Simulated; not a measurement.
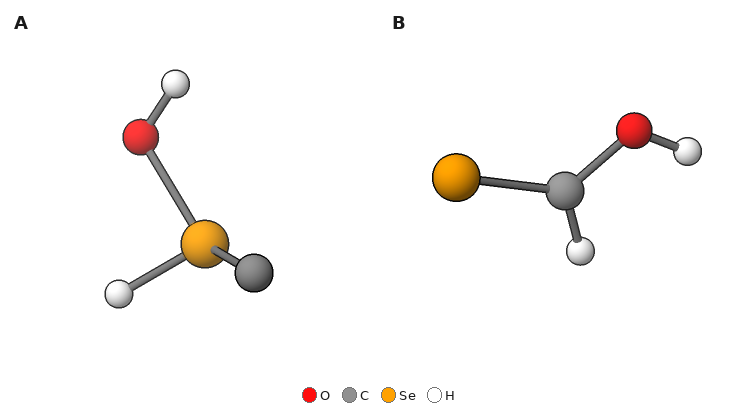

2 stationary structures of one formula. Geometries: PBE0-D4/def2-TZVP. Electronic energies: RHF-CCSD(T) (frozen core)/def2-TZVPP, without zero-point energy. No frequency run is at hand to confirm each as a minimum.

Which is lowest in energy, and by how much?

B is lowest (Cs); A lies 127.2 kcal/mol above it (C1).

Give E(B) − E(A) in kcal/mol at these levels too: PBE0-D4/def2-TZVPP; B3LYP-D4/def2-TZVPP; r2SCAN-D4/def2-TZVPP; PBE-D4/def2-TZVPP; RHF-CCSD(T) (frozen core)/def2-TZVPP; ωB97M-V/def2-TZVPP; PBE0-D4/def2-TZVP.

| level | E(B) − E(A) (kcal/mol) |
| --- | --- |
| PBE0-D4/def2-TZVPP | −133.1 |
| B3LYP-D4/def2-TZVPP | −130.1 |
| r2SCAN-D4/def2-TZVPP | −129.1 |
| PBE-D4/def2-TZVPP | −125.1 |
| RHF-CCSD(T) (frozen core)/def2-TZVPP | −127.2 |
| ωB97M-V/def2-TZVPP | −133.1 |
| PBE0-D4/def2-TZVP | −133.0 |

Time and hardware: 14 timed runs behind this (inputs of 5 atoms) needed 1.1 to 51 s of wall time each (median 2.7 s), on 2 threads of Arm Neoverse V2. The hosts were shared with other jobs. The program was a development build.
